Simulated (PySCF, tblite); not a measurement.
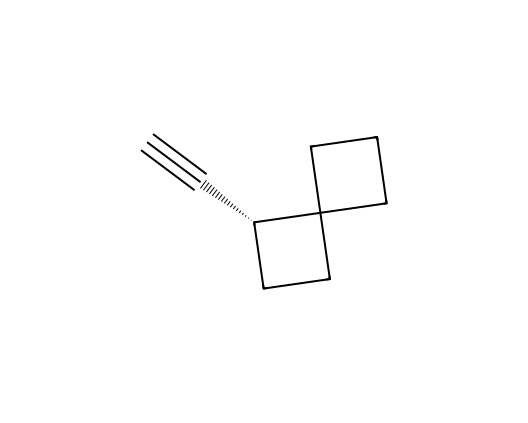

2D structure.

Write the SMILES.

C#C[C@H]1CCC12CCC2

What is the molecular formula?

C9H12.

An optimisation with GFN2-xTB gave a structure of which point group?

C1.

More results for the same structure follow; atom numbers are the same in all pictures, views and colours differ. Computed geometry: GFN2-xTB optimisation. A GFN2-xTB frequency run at this geometry shows a minimum.

Shape

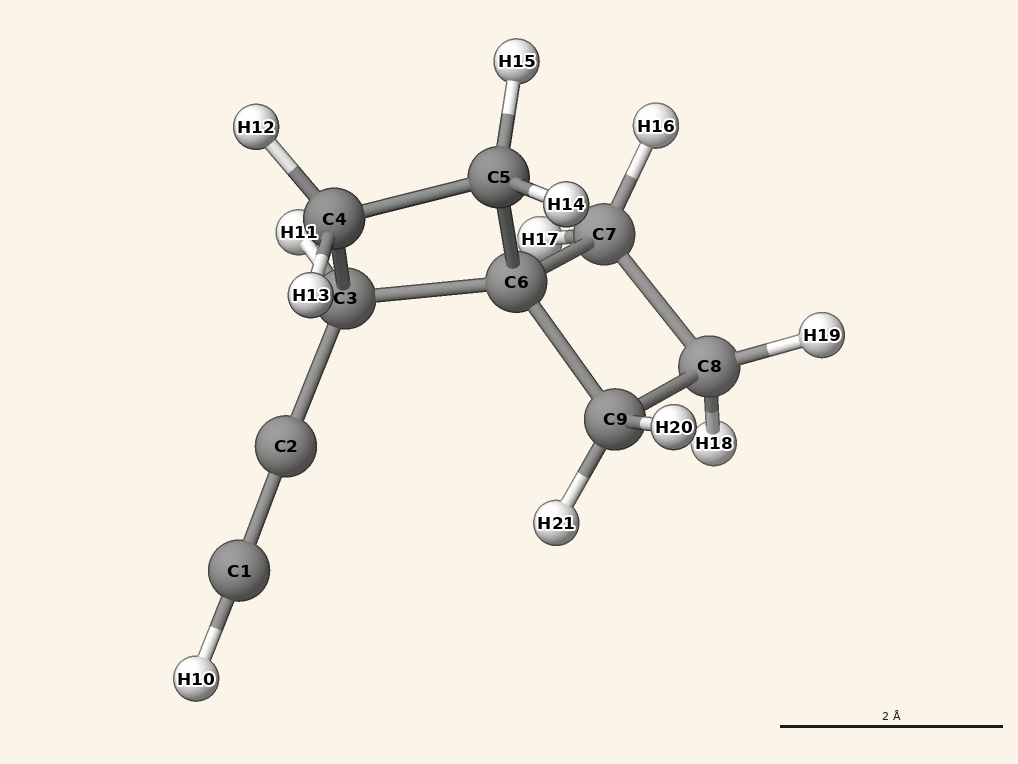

Atoms carry their numbers in the input. A GFN2-xTB frequency run at this geometry shows a minimum.

What is the geometry at C1?

C1 has 2 neighbours (C2 at 1.20, H10 at 1.05 Å); the arrangement is linear.

Describe the coordination of atom 2.

C2 has 2 neighbours (C1 at 1.20, C3 at 1.44 Å); the arrangement is linear.

What is the dihedral angle C4–C5–C6–C3?

10° in size, that is syn (eclipsed).

Charges

The questions are on Hirshfeld charges. A GFN2-xTB frequency run at this geometry shows a minimum. Level of theory: PBE0/pcSseg-1, gas phase (PySCF 2.14.0).

Give the Hirshfeld charges atom by atom.

| atom | value (e) |
| --- | --- |
| C1 | −0.13 |
| C2 | −0.03 |
| C3 | −0.02 |
| C4 | −0.07 |
| C5 | −0.07 |
| C6 | 0.03 |
| C7 | −0.07 |
| C8 | −0.07 |
| C9 | −0.08 |
| H10 | 0.09 |
| H11 | 0.05 |
| H12 | 0.04 |
| H13 | 0.04 |
| H14 | 0.04 |
| H15 | 0.04 |
| H16 | 0.04 |
| H17 | 0.04 |
| H18 | 0.04 |
| H19 | 0.04 |
| H20 | 0.04 |
| H21 | 0.03 |

Electronic properties

A GFN2-xTB frequency run at this geometry shows a minimum. Level of theory: PBE0/pcSseg-1, gas phase (PySCF 2.14.0).

Computed properties:

- dipole moment: 0.74 D
- HOMO energy (Kohn–Sham orbital): −7.41 eV
- LUMO energy (Kohn–Sham orbital): 1.05 eV
- HOMO–LUMO gap: 8.46 eV

NMR shielding

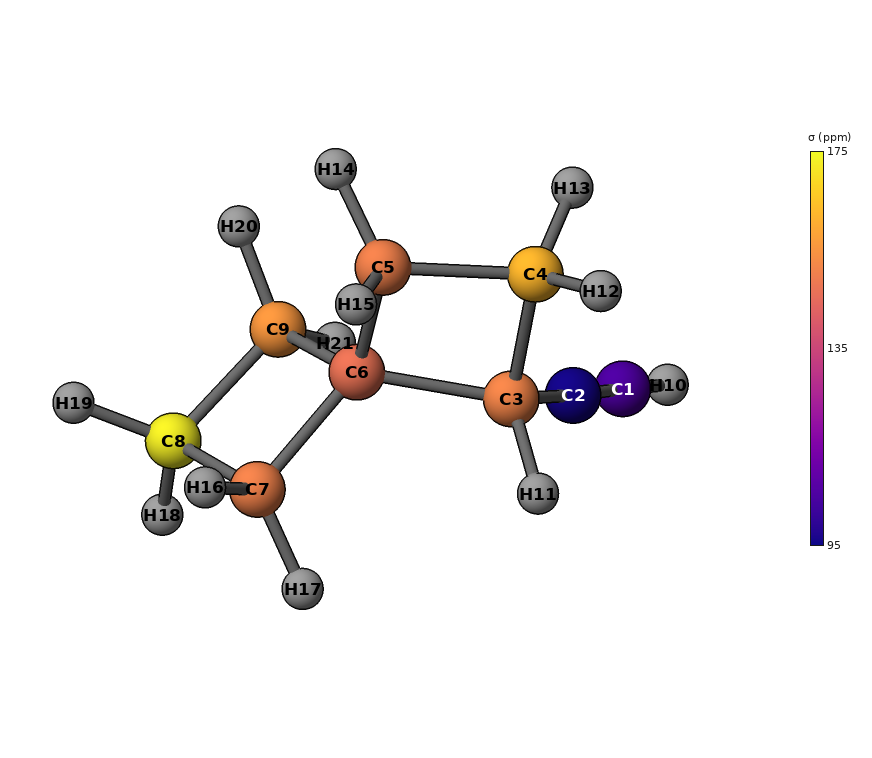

Atoms are coloured by their isotropic NMR shieldings (C only, the others grey). A GFN2-xTB frequency run at this geometry shows a minimum. Level of theory: GIAO PBE0/pcSseg-1 NMR shielding, non-relativistic, gas phase (PySCF 2.14.0).

List the isotropic NMR shieldings of the C atoms.

```csv
atom,σ (ppm)
C1,105.7
C2,96.2
C3,151.3
C4,162.5
C5,150.3
C6,146.9
C7,150.9
C8,172.9
C9,155.5
```

Wall time with 21 atoms in the input: PBE0/pcSseg-1 NMR shielding in PySCF, 36 s, on one thread of AMD EPYC 7R43. The hosts were shared with other jobs.
